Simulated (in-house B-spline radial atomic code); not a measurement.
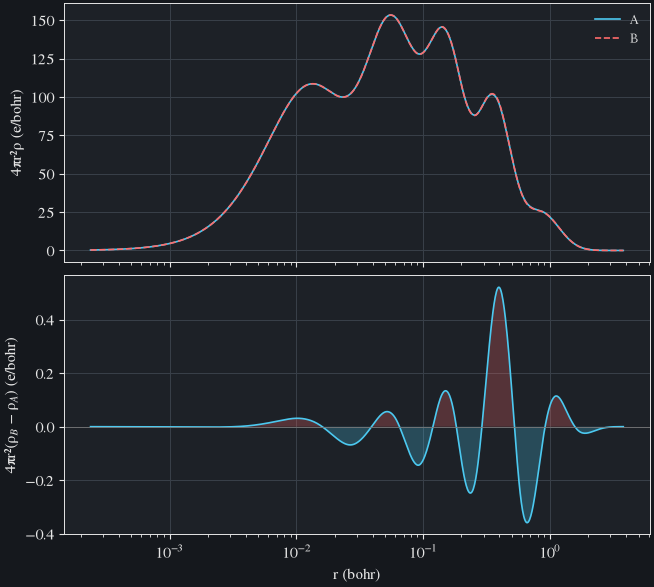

The polonium ion Po⁸⁺ in [Xe] 4f14 5d8 (high spin) was computed by two methods: BLYP; Hartree-Fock. Both runs are non-relativistic, spin-polarised and spherical. Computed with an in-house B-spline radial code.

The plot shows both radial densities and the radial density of run B less that of run A; on the logarithmic r axis, areas aren't charges.

**Which run is A and which is B? Where does the charge move?**

A is BLYP; B is Hartree-Fock. B holds 0.13 electrons more than A where the difference is positive (most at r = 0.40 bohr) and 0.13 electrons fewer where it is negative (most at r = 0.66 bohr), with no net change.

Of two timed runs behind this, the shorter needed 0.22 s of wall time and the longer 0.38 s, on one thread (processor not recorded).
